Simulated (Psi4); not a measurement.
**Single-point calculation of CH₂F₂**

The run: single-point calculation of CH₂F₂, multiplicity 3. Method and program: B2PLYP/aug-cc-pVTZ, UKS (Psi4 1.11).

The geometry is that of the parent species in another charge or spin state. The geometry comes from this level: PBE0-D4/def2-TZVP.

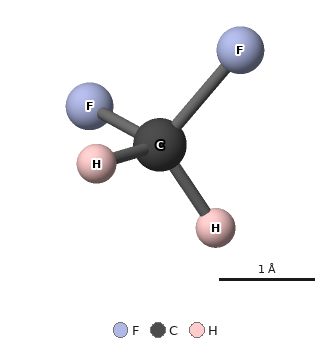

*The input geometry (ball-and-stick view, seen at a tilt).*

Bond lengths as drawn: C–F 1.35 Å and C–H 1.09 Å.

### Input file (job.in)
```
memory 1.6 GB

molecule geom {
  0 3
  F     -1.073300     0.191200     0.698300
  C      0.010100    -0.016900    -0.082300
  F      1.090500    -0.179200     0.713200
  H     -0.142700    -0.932900    -0.659500
  H      0.165300     0.864200    -0.711100
  units angstrom
  symmetry c1
}

set {
  basis aug-cc-pVTZ
  reference uks
  puream true
  scf_type df
  dft_radial_points 99
  dft_spherical_points 590
  num_frozen_docc 3
  maxiter 100
}

result, w = energy('b2plyp', return_wfn=True)
print_variables()
```

Launched with:
```bash
psi4 -i job.in -o job.out -n 1
```

### The program's output
```
Psi4 1.11 release

   => Loading Basis Set <=

    Name: AUG-CC-PVTZ
    Role: ORBITAL
    Keyword: BASIS

         ---------------------------------------------------------
                                   SCF
                              UKS Reference
                        1 Threads,   1525 MiB Core
         ---------------------------------------------------------

  ==> Geometry <==

    Molecular point group: c1
    Full point group: C1

    Geometry (in Angstrom), charge = 0, multiplicity = 3:

       Center              X                  Y                   Z               Mass
    ------------   -----------------  -----------------  -----------------  -----------------
         F           -1.082350704635     0.192047042128     0.228271803451    18.998403162730
         C            0.001049295365    -0.016052957872    -0.552328196549    12.000000000000
         F            1.081449295365    -0.178352957872     0.243171803451    18.998403162730
         H           -0.151750704635    -0.932052957872    -1.129528196549     1.007825032230
         H            0.156249295365     0.865047042128    -1.181128196549     1.007825032230

  Running in c1 symmetry.

  Rotational constants: A =      1.66146  B =      0.35522  C =      0.31074 [cm^-1]
  Rotational constants: A =  49809.34438  B =  10649.09100  C =   9315.63596 [MHz]
  Nuclear repulsion =   77.468210530799951

  Charge       = 0
  Multiplicity = 3
  Electrons    = 26
  Nalpha       = 14
  Nbeta        = 12

  ==> Algorithm <==

  SCF Algorithm Type is DF.
  DIIS enabled.
  MOM disabled.
  Fractional occupation disabled.
  Guess Type is SAD.
  Energy threshold   = 1.00e-06
  Density threshold  = 1.00e-06
  Integral threshold = 1.00e-12

  ==> Primary Basis <==

  Basis Set: AUG-CC-PVTZ
    Blend: AUG-CC-PVTZ
    Number of shells: 60
    Number of basis functions: 184
    Number of Cartesian functions: 215
    Spherical Harmonics?: true
    Max angular momentum: 3

  ==> DFT Potential <==

   => LibXC <=

    Version 7.1.2

   => Composite Functional: B2PLYP <=

    B2PLYP Double Hybrid Exchange-Correlation Functional

    Deriv               =              1
    GGA                 =           TRUE
    Meta                =          FALSE

    Exchange Hybrid     =           TRUE
    MP2 Hybrid          =           TRUE

   => Exchange Functionals <=

    0.4700     XC_GGA_X_B88

   => Exact (HF) Exchange <=

    0.5300               HF

   => Correlation Functionals <=

    0.7300     XC_GGA_C_LYP

   => MP2 Correlation <=

    0.2700       MP2

   => LibXC Density Thresholds  <==

    XC_GGA_C_LYP:  1.00E-14
    XC_GGA_X_B88:  1.00E-15

   => Molecular Quadrature <=

    Radial Scheme          =       TREUTLER
    Pruning Scheme         =           NONE
    Nuclear Scheme         =       TREUTLER

    Blocking Scheme        =         OCTREE
    BS radius alpha        =              1
    Pruning alpha          =              1
    Radial Points          =             99
    Spherical Points       =            590
    Total Points           =         283541
    Total Blocks           =           2084
    Max Points             =            256
    Max Functions          =            184
    Weights Tolerance      =       1.00E-15

   => Loading Basis Set <=

    Name: (AUG-CC-PVTZ AUX)
    Role: JKFIT
    Keyword: DF_BASIS_SCF

  ==> Integral Setup <==

  DFHelper Memory: AOs need 0.110 GiB; user supplied 0.110 GiB.
  SCF_SUBTYPE=INCORE selected. In-core MEM_DF algorithm will be used.
  Using in-core AOs.

  ==> MemDFJK: Density-Fitted J/K Matrices <==

    J tasked:                   Yes
    K tasked:                   Yes
    wK tasked:                   No
    Memory [MiB]:               112
    Algorithm:                 Core
    Schwarz Cutoff:           1E-12
    Mask sparsity (%):       0.0000
    Fitting Condition:        1E-10

   => Auxiliary Basis Set <=

  Basis Set: (AUG-CC-PVTZ AUX)
    Blend: AUG-CC-PVTZ-JKFIT
    Number of shells: 118
    Number of basis functions: 404
    Number of Cartesian functions: 503
    Spherical Harmonics?: true
    Max angular momentum: 4

  Cached 50.0% of DFT collocation blocks in 0.692 [GiB].

  Minimum eigenvalue in the overlap matrix is 7.9116015942E-05.
  Reciprocal condition number of the overlap matrix is 8.4324760585E-06.
    Using symmetric orthogonalization.

  ==> Pre-Iterations <==

  SCF Guess: Superposition of Atomic Densities via on-the-fly atomic UHF (no occupation information).

   -------------------------
    Irrep   Nso     Nmo
   -------------------------
     A        184     184
   -------------------------
    Total     184     184
   -------------------------

  ==> Iterations <==

                           Total Energy        Delta E     RMS |[F,P]|

   @DF-UKS iter SAD:  -238.22974397972683   -2.38230e+02   0.00000e+00
   @DF-UKS iter   1:  -238.32080270529406   -9.10587e-02   1.60912e-03 ADIIS/DIIS
   @DF-UKS iter   2:  -238.34277352927268   -2.19708e-02   1.45307e-03 ADIIS/DIIS
   @DF-UKS iter   3:  -238.36390283906630   -2.11293e-02   2.08730e-04 ADIIS/DIIS
   @DF-UKS iter   4:  -238.36515465160181   -1.25181e-03   1.40919e-04 ADIIS/DIIS
   @DF-UKS iter   5:  -238.36571934330277   -5.64692e-04   7.77665e-05 DIIS
   @DF-UKS iter   6:  -238.36594004877665   -2.20705e-04   2.86830e-05 DIIS
   @DF-UKS iter   7:  -238.36601475227235   -7.47035e-05   7.01515e-06 DIIS
   @DF-UKS iter   8:  -238.36601827810273   -3.52583e-06   2.00815e-06 DIIS
   @DF-UKS iter   9:  -238.36601857249818   -2.94395e-07   1.56068e-06 DIIS
   @DF-UKS iter  10:  -238.36601868594701   -1.13449e-07   8.24441e-07 DIIS
  Energy and wave function converged.

  ==> Post-Iterations <==

   Electrons on quadrature grid:
      Nalpha   =   13.9999999865 ; deviation = -1.347e-08
      Nbeta    =   12.0000001745 ; deviation = 1.745e-07
      Ntotal   =   26.0000001611 ; deviation = 1.611e-07

   @Spin Contamination Metric:   9.132690242E-03
   @S^2 Expected:                2.000000000E+00
   @S^2 Observed:                2.009132690E+00
   @S   Expected:                1.000000000E+00
   @S   Observed:                1.000000000E+00

    Orbital Energies [Eh]
    ---------------------

    Alpha Occupied:

       1A    -25.500130     2A    -25.500074     3A    -10.888226
       4A     -1.547455     5A     -1.490834     6A     -0.940570
       7A     -0.777769     8A     -0.749753     9A     -0.749593
      10A     -0.663385    11A     -0.623817    12A     -0.610972
      13A     -0.567462    14A     -0.085805

    Alpha Virtual:

      15A     -0.016134    16A      0.012479    17A      0.023688
      18A      0.074222    19A      0.082052    20A      0.082311
      21A      0.107931    22A      0.124491    23A      0.129948
      24A      0.130244    25A      0.132057    26A      0.158614
      27A      0.212267    28A      0.233721    29A      0.241130
      30A      0.242315    31A      0.260630    32A      0.273706
      33A      0.273922    34A      0.300105    35A      0.301570
      36A      0.322390    37A      0.323287    38A      0.363905
      39A      0.365367    40A      0.377627    41A      0.412274
      42A      0.443989    43A      0.477269    44A      0.530764
      45A      0.559161    46A      0.563863    47A      0.659705
      48A      0.692503    49A      0.747080    50A      0.772926
      51A      0.801171    52A      0.815606    53A      0.832095
      54A      0.840511    55A      0.845675    56A      0.870994
      57A      0.882831    58A      0.907076    59A      0.907669
      60A      0.917928    61A      0.942910    62A      0.971771
      63A      1.037727    64A      1.040086    65A      1.043149
      66A      1.051611    67A      1.080008    68A      1.092186
      69A      1.095167    70A      1.101760    71A      1.126986
      72A      1.196703    73A      1.320423    74A      1.350402
      75A      1.364613    76A      1.371861    77A      1.418123
      78A      1.455064    79A      1.471518    80A      1.474530
      81A      1.535739    82A      1.540996    83A      1.550395
      84A      1.565601    85A      1.618891    86A      1.629625
      87A      1.701019    88A      1.778091    89A      1.799212
      90A      1.865387    91A      1.871097    92A      2.188212
      93A      2.386257    94A      2.400294    95A      2.566846
      96A      2.608564    97A      2.628514    98A      2.629416
      99A      2.651438   100A      2.681300   101A      2.703509
     102A      2.739950   103A      2.793389   104A      2.811523
     105A      2.862254   106A      2.873336   107A      2.888380
     108A      2.929317   109A      2.974381   110A      3.054076
     111A      3.120327   112A      3.127913   113A      3.135540
     114A      3.157887   115A      3.161546   116A      3.235763
     117A      3.246369   118A      3.292373   119A      3.326212
     120A      3.382189   121A      3.439107   122A      3.507823
     123A      3.567060   124A      3.569659   125A      3.672602
     126A      3.698029   127A      3.738517   128A      3.805902
     129A      3.820991   130A      3.860033   131A      4.007910
     132A      4.056364   133A      4.117540   134A      4.227771
     135A      4.294406   136A      4.414049   137A      4.463190
     138A      4.484427   139A      4.495201   140A      4.552863
     141A      4.565130   142A      4.574833   143A      4.665286
     144A      4.845775   145A      4.930042   146A      5.145653
     147A      5.205102   148A      5.263905   149A      5.315169
     150A      5.348511   151A      5.370540   152A      5.379971
     153A      5.658227   154A      5.673648   155A      6.167495
     156A      6.607277   157A      6.829137   158A      8.467723
     159A      8.509522   160A      8.510007   161A      8.546603
     162A      8.690674   163A      8.697774   164A      8.827372
     165A      8.873992   166A      8.875151   167A      8.909606
     168A      8.914285   169A      8.925686   170A      8.953106
     171A      8.956034   172A      8.960797   173A      8.972209
     174A      8.994233   175A      9.121821   176A      9.184218
     177A      9.292958   178A      9.313766   179A      9.404977
     180A      9.423347   181A      9.569898   182A     14.267552
     183A     14.815515   184A     16.797929

    Beta Occupied:

       1A    -25.484306     2A    -25.484265     3A    -10.881707
       4A     -1.510204     5A     -1.448655     6A     -0.889090
       7A     -0.724512     8A     -0.723680     9A     -0.686272
      10A     -0.594152    11A     -0.583231    12A     -0.547173

    Beta Virtual:

      13A     -0.299380    14A     -0.006262    15A      0.017515
      16A      0.027553    17A      0.030654    18A      0.080388
      19A      0.084555    20A      0.117122    21A      0.130476
      22A      0.138912    23A      0.139121    24A      0.144758
      25A      0.148400    26A      0.165394    27A      0.220468
      28A      0.236468    29A      0.242642    30A      0.254446
      31A      0.264707    32A      0.274991    33A      0.292086
      34A      0.301431    35A      0.309874    36A      0.331472
      37A      0.342826    38A      0.369056    39A      0.371304
      40A      0.382459    41A      0.427336    42A      0.445013
      43A      0.504730    44A      0.551123    45A      0.572335
      46A      0.575797    47A      0.669535    48A      0.710941
      49A      0.751215    50A      0.775978    51A      0.808914
      52A      0.824531    53A      0.837491    54A      0.845823
      55A      0.858198    56A      0.879488    57A      0.886916
      58A      0.911971    59A      0.913226    60A      0.920891
      61A      0.946956    62A      0.982864    63A      1.044562
      64A      1.044707    65A      1.057766    66A      1.058095
      67A      1.086470    68A      1.094613    69A      1.109609
      70A      1.111975    71A      1.129770    72A      1.202808
      73A      1.339940    74A      1.364381    75A      1.378052
      76A      1.378943    77A      1.431183    78A      1.469353
      79A      1.477645    80A      1.480022    81A      1.549423
      82A      1.549718    83A      1.561090    84A      1.575032
      85A      1.627602    86A      1.635458    87A      1.714525
      88A      1.792194    89A      1.810294    90A      1.875961
      91A      1.886206    92A      2.197323    93A      2.396159
      94A      2.414099    95A      2.580539    96A      2.615927
      97A      2.649333    98A      2.650833    99A      2.671134
     100A      2.698611   101A      2.713236   102A      2.758265
     103A      2.807701   104A      2.835598   105A      2.870212
     106A      2.889589   107A      2.897153   108A      2.939253
     109A      2.984590   110A      3.071300   111A      3.130188
     112A      3.142484   113A      3.150527   114A      3.165629
     115A      3.171474   116A      3.258092   117A      3.264007
     118A      3.298053   119A      3.342479   120A      3.401702
     121A      3.451354   122A      3.529913   123A      3.577952
     124A      3.584565   125A      3.687011   126A      3.720292
     127A      3.751994   128A      3.818360   129A      3.844556
     130A      3.879719   131A      4.021887   132A      4.080094
     133A      4.135596   134A      4.245511   135A      4.305463
     136A      4.442274   137A      4.485979   138A      4.497795
     139A      4.520495   140A      4.566870   141A      4.600413
     142A      4.605405   143A      4.695833   144A      4.879981
     145A      4.950055   146A      5.169015   147A      5.234122
     148A      5.278107   149A      5.341674   150A      5.384280
     151A      5.392810   152A      5.397456   153A      5.687505
     154A      5.707776   155A      6.193107   156A      6.623573
     157A      6.840709   158A      8.486791   159A      8.529754
     160A      8.531861   161A      8.567915   162A      8.708279
     163A      8.715331   164A      8.844122   165A      8.882184
     166A      8.891237   167A      8.929874   168A      8.938419
     169A      8.954846   170A      8.976352   171A      8.983384
     172A      8.984966   173A      9.000982   174A      9.003076
     175A      9.132143   176A      9.193217   177A      9.326732
     178A      9.330121   179A      9.436819   180A      9.437593
     181A      9.580557   182A     14.284746   183A     14.832241
     184A     16.805049

    Final Occupation by Irrep:
              A
    DOCC [    12 ]
    SOCC [     2 ]
    NA   [    14 ]
    NB   [    12 ]

  @DF-UKS Final Energy:  -238.36601868594701

   => Energetics <=

    Nuclear Repulsion Energy =             77.4682105307999507
    One-Electron Energy =                -482.1690898026745344
    Two-Electron Energy =                 179.1970964560242692
    DFT Exchange-Correlation Energy =     -12.8622358700967307
    Empirical Dispersion Energy =           0.0000000000000000
    VV10 Nonlocal Energy =                  0.0000000000000000
    Total Energy =                       -238.3660186859470116

  UHF NO Occupations:
  HONO-2 :   12  A 1.9985134
  HONO-1 :   13  A 1.0000000
  HONO-0 :   14  A 1.0000000
  LUNO+0 :   15  A 0.0014866
  LUNO+1 :   16  A 0.0014226
  LUNO+2 :   17  A 0.0011841
  LUNO+3 :   18  A 0.0001803

Computation Completed

Properties will be evaluated at   0.000000,   0.000000,   0.000000 [a0]

Properties computed using the SCF density matrix

 Multipole Moments:

 ------------------------------------------------------------------------------------
     Multipole            Electronic (a.u.)      Nuclear  (a.u.)        Total (a.u.)
 ------------------------------------------------------------------------------------

 L = 1.  Multiply by 2.5417464519 to convert [e a0] to [Debye]
 Dipole X            :         -0.0199509            0.0050676           -0.0148833
 Dipole Y            :          0.0797205           -0.0757344            0.0039861
 Dipole Z            :          2.6585420           -2.6109082            0.0476339
 Magnitude           :                                                    0.0500638

 ------------------------------------------------------------------------------------

	total time  =         32 seconds =       0.53 minutes

   => Loading Basis Set <=

    Name: (AUG-CC-PVTZ AUX)
    Role: RIFIT
    Keyword: DF_BASIS_MP2

	 --------------------------------------------------------
	                          DF-MP2
	      2nd-Order Density-Fitted Moller-Plesset Theory
	              UMP2 Wavefunction,   1 Threads

	 --------------------------------------------------------

	 --------------------------------------------------------
	                 NBF =   184, NAUX =   410
	 --------------------------------------------------------
	   CLASS    FOCC     OCC    AOCC    AVIR     VIR    FVIR
	   ALPHA       3      14      11     170     170       0
	    BETA       3      12       9     172     172       0
	 --------------------------------------------------------

	-----------------------------------------------------------
	 ==================> DF-MP2 Energies <====================
	-----------------------------------------------------------
	 Reference Energy          =    -238.3660186859470116 [Eh]
	 Singles Energy            =      -0.0000000000000000 [Eh]
	 Same-Spin Energy          =      -0.2389023947321975 [Eh]
	 Opposite-Spin Energy      =      -0.6320992109146375 [Eh]
	 Correlation Energy        =      -0.8710016056468350 [Eh]
	 Total Energy              =    -239.2370202915938364 [Eh]
	-----------------------------------------------------------
	 ================> DF-SCS-MP2 Energies <==================
	-----------------------------------------------------------
	 SCS Same-Spin Scale       =       0.3333333333333333 [-]
	 SCS Opposite-Spin Scale   =       1.2000000000000000 [-]
	 SCS Same-Spin Energy      =      -0.0796341315773992 [Eh]
	 SCS Opposite-Spin Energy  =      -0.7585190530975650 [Eh]
	 SCS Correlation Energy    =      -0.8381531846749641 [Eh]
	 SCS Total Energy          =    -239.2041718706219626 [Eh]
	-----------------------------------------------------------

    B2PLYP Energy Summary
    ---------------------
    DFT Reference Energy                  =  -238.3660186859470116
    Scaled MP2 Correlation                =    -0.2351704335246455
    @Final double-hybrid DFT total energy =  -238.6011891194716554

	total time  =          0 seconds =       0.00 minutes

  Variable Map:
  ----------------------------------------------------------------------------
  "B2PLYP DOUBLE-HYBRID CORRECTION ENERGY" =>      -0.235170433525
  "B2PLYP TOTAL ENERGY"                    =>    -238.601189119472
  "CURRENT ENERGY"                         =>    -238.601189119472
  "CURRENT REFERENCE ENERGY"               =>    -238.366018685947
  "DD SOLVATION ENERGY"                    =>       0.000000000000
  "DFT FUNCTIONAL TOTAL ENERGY"            =>    -238.366018685947
  "DFT TOTAL ENERGY"                       =>    -238.601189119472
  "DFT VV10 ENERGY"                        =>       0.000000000000
  "DFT XC ENERGY"                          =>     -12.862235870097
  "DOUBLE-HYBRID CORRECTION ENERGY"        =>      -0.235170433525
  "GRID ELECTRONS ALPHA"                   =>      13.999999986533
  "GRID ELECTRONS BETA"                    =>      12.000000174536
  "GRID ELECTRONS TOTAL"                   =>      26.000000161069
  "NUCLEAR REPULSION ENERGY"               =>      77.468210530800
  "ONE-ELECTRON ENERGY"                    =>    -482.169089802675
  "PCM POLARIZATION ENERGY"                =>       0.000000000000
  "PE ENERGY"                              =>       0.000000000000
  "SCF ITERATION ENERGY"                   =>    -238.366018685947
  "SCF ITERATIONS"                         =>      10.000000000000
  "SCF TOTAL ENERGY"                       =>    -238.366018685947
  "TWO-ELECTRON ENERGY"                    =>     179.197096456024
  "XC GRID RADIAL POINTS"                  =>      99.000000000000
  "XC GRID SPHERICAL POINTS"               =>     590.000000000000
  "XC GRID TOTAL POINTS"                   =>  283541.000000000000

  Array Variable Map:
  ----------------------------------------------------------------------------
  "CURRENT DIPOLE"                         =>      -0.014883300444 ... 0.047633856867 1 by 3
  "SCF DIPOLE"                             =>      -0.014883300444 ... 0.047633856867 1 by 3
  "SCF TOTAL ENERGIES"                     =>    -238.229743979727 ... -238.366018685947 1 by 11

    Psi4 run time: 0:00:32.56
```

### Key numbers

| quantity | value |
| --- | --- |
| outcome | converged |
| total energy | −238.601189 hartree |
| SCF energy | −238.366019 hartree |
| basis functions | 184 |
| ⟨S²⟩ | 2.009 |
| hardware | 1 thread of Intel Xeon (Sapphire Rapids), 16 GiB of memory available, shared host |
| wall time | 34 s |
| peak memory | 1 GiB |
